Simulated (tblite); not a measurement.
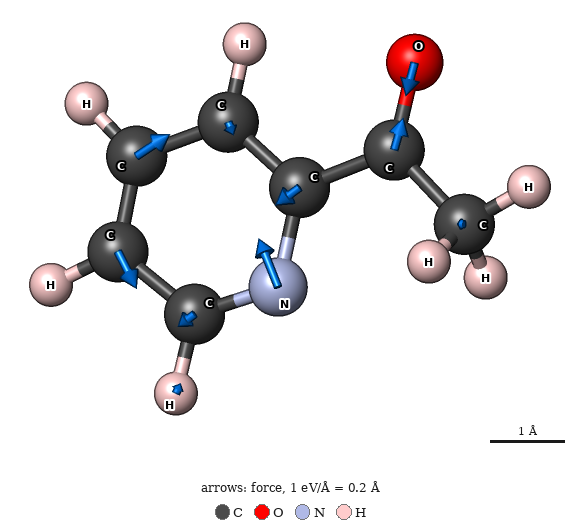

Starting geometry of C$_{7}$H$_{7}$NO (charge +1, multiplicity 2) with the computed forces as blue arrows. Style: ball-and-stick. Shown at a tilt.

Theory: GFN2-xTB geometry optimisation, gas phase in tblite. 

Q: Is this structure relaxed? If not, where do the atoms go?

A: It isn't relaxed: the largest force vector, on the N atom, is 3.78 eV/Å. The final displacements follow the starting forces only in part (cosine between the two patterns 0.42). After 33 geometry steps the energy has fallen by 69.8 kJ/mol. The largest moves after the best rigid fit, 0.18 Å, are those of H atoms. Largest moves by element: H 0.18 Å, N 0.13 Å, C 0.12 Å, O 0.05 Å. Among the contacts that change: C–N 1.389 → 1.295 Å, C–C 1.488 → 1.399 Å, C–C 1.442 → 1.385 Å, C–C 1.331 → 1.383 Å. Among the angles between lasting bonds that change: C–C–N 128.0° → 118.7°, C–C–H 114.0° → 122.7°, C–N–C 116.8° → 125.3°. Cost: 0.19 s on 1 thread of Arm Neoverse V2, with other jobs on the host.
